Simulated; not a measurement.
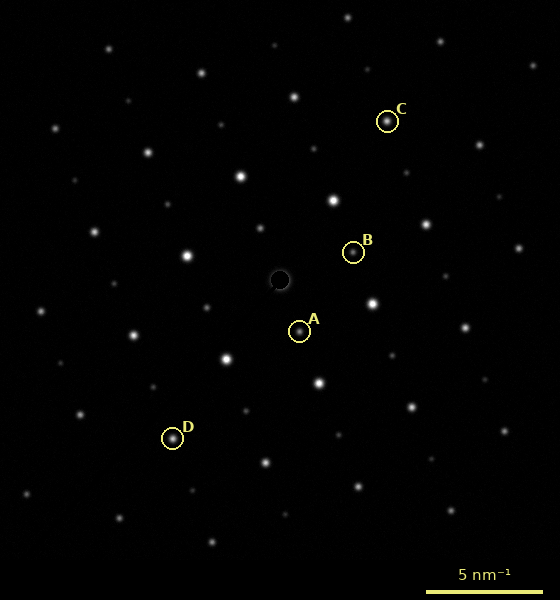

Simulated selected-area electron diffraction pattern (200 kV, kinematic approximation, thin crystal, B = 1 Å² for all atoms). The zone axis points towards the electron source and the pattern is seen from the source side.

Crystal: CmPd₃, space group Pm-3m (No. 221), a = 4.184 Å. Structure: the geometry relaxed at fixed volume with DFT PBE+U, scalar-relativistic, plane waves, PAW.

```csv
atom,site,symmetry,x,y,z
Cm,1a,m-3m,0.0000,0.0000,0.0000
Pd,3c,4/mm.m,0.0000,0.5000,0.5000
```

Spot A is indexed 0 0 -1 and spot B -1 1 0.

What are the indices of the remaining marked spots?

C = −2A + 2B = -2 2 2 (d = 1.208 Å). D = 2A − 2B = 2 -2 -2 (d = 1.208 Å).

Which zone axis is this?

The cross product of A and B is parallel to [110]; every spot obeys hu + kv + lw = 0.

Time and hardware: a run of the PBE+U fixed-volume relaxation behind this (8 atoms in its input) took 81 s of wall time on 2 threads (processor not recorded). The program was a development build.
